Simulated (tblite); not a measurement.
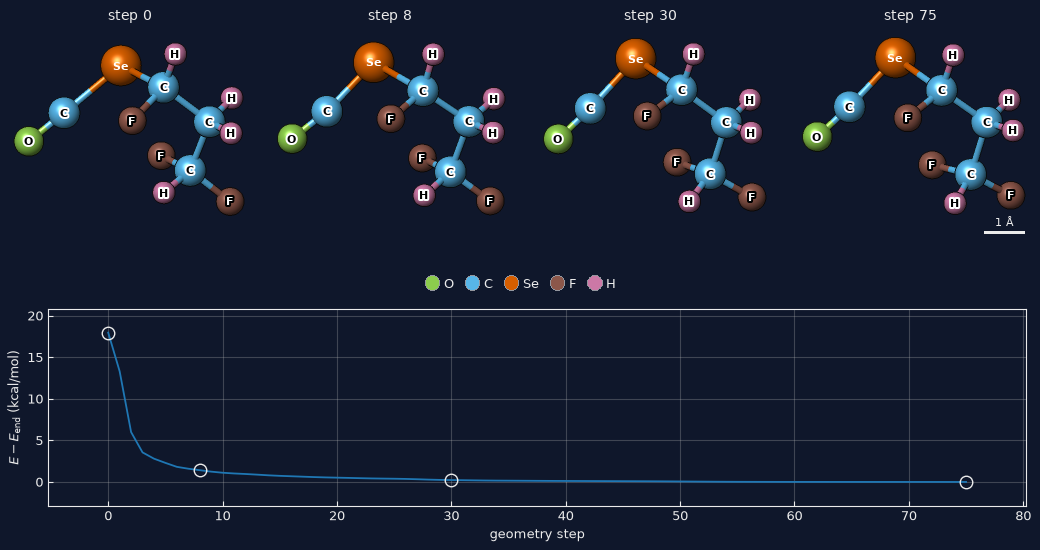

Frames of a relaxation of C4H4F3OSe (charge +1), marked on the history of the run. A ball-and-stick model, seen at a tilt.

Level of theory: tblite 0.8.0, GFN2-xTB geometry optimisation, gas phase. 

Q: Describe the path.

A: After 75 geometry steps the energy has fallen by 18.0 kcal/mol. The largest moves after the best rigid fit, 0.41 Å, are those of F and H atoms. By element the largest moves are F 0.41 Å, H 0.41 Å, O 0.26 Å, Se 0.25 Å, C 0.21 Å. Among the contacts that change: F–Se 2.631 → 2.942 Å, C–Se 1.968 → 2.140 Å, C–Se 1.895 → 1.728 Å, C–F 1.388 → 1.332 Å. Among the angles between lasting bonds that change: Se–C–H 111.6° → 101.1°, F–C–C 104.3° → 113.8°, H–C–H 115.4° → 107.7°. From step 0 to 8: the Se atom moves most (0.21 Å), energy −16.5 kcal/mol. From step 8 to 30: an H atom moves most (0.21 Å), energy −1.19 kcal/mol. From step 30 to 75: an F atom moves most (0.21 Å), energy −0.23 kcal/mol.

Time and hardware: the GFN2-xTB geometry optimisation behind this (13 atoms in its input) took 1.2 s of wall time on one thread of Intel Xeon at 2.7 GHz, with a peak memory of 0.18 GiB. The host was shared, so the time is rough.
